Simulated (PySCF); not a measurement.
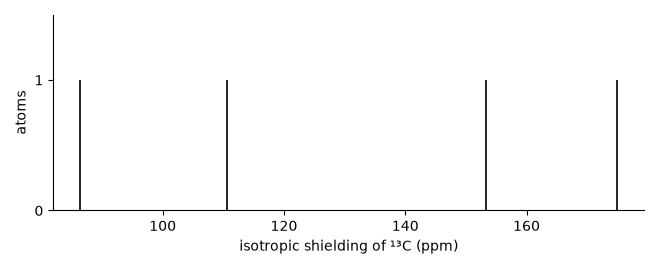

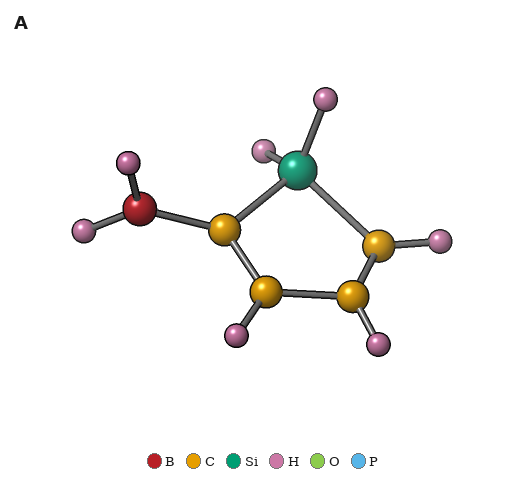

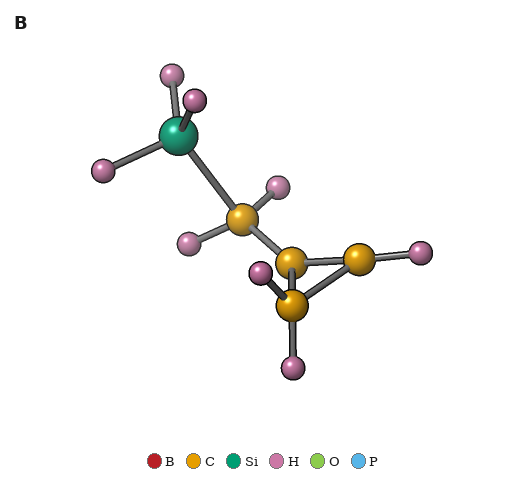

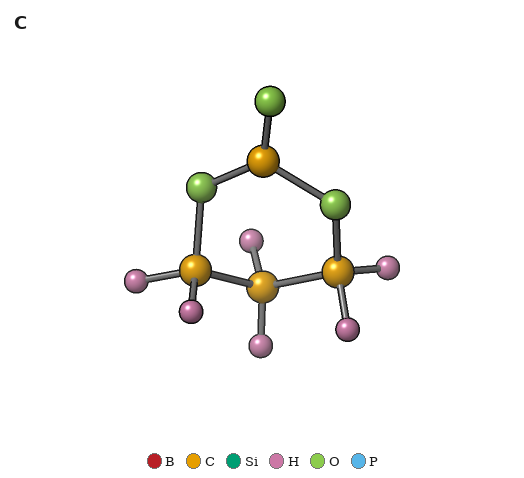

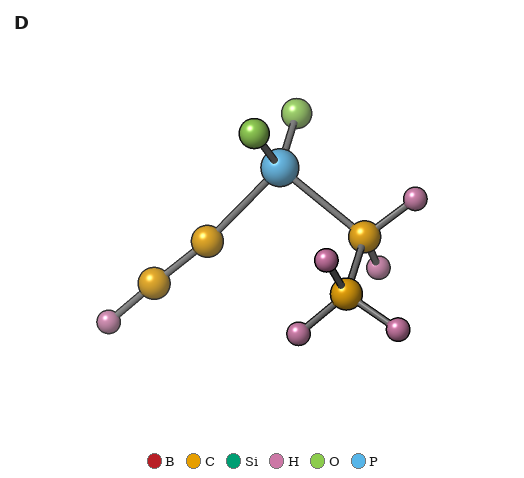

The sticks are computed shieldings of one of the molecules, for one fixed geometry (GFN2-xTB) without averaging over rotations. Low shielding means a high chemical shift. Method: GIAO PBE0/pcSseg-1 NMR shielding, non-relativistic, gas phase (PySCF 2.14.0).

Which molecule gives this pattern?

Answer. D, `C#C[P@@](=O)([O-])CC`. Its 4 C atoms give lines at 86.4, 110.6, 153.3, 175.0 ppm.

The geometry is semi-empirical. Around P such bond lengths and angles can be off by a tenth of an ångström or more and by several degrees, and values that hang on the shape move with them.

Cost: 4 timed runs behind this (PBE0/pcSseg-1 NMR shielding; inputs of 13 atoms) took 27 to 50 s of wall time each, on one thread (processor not recorded).
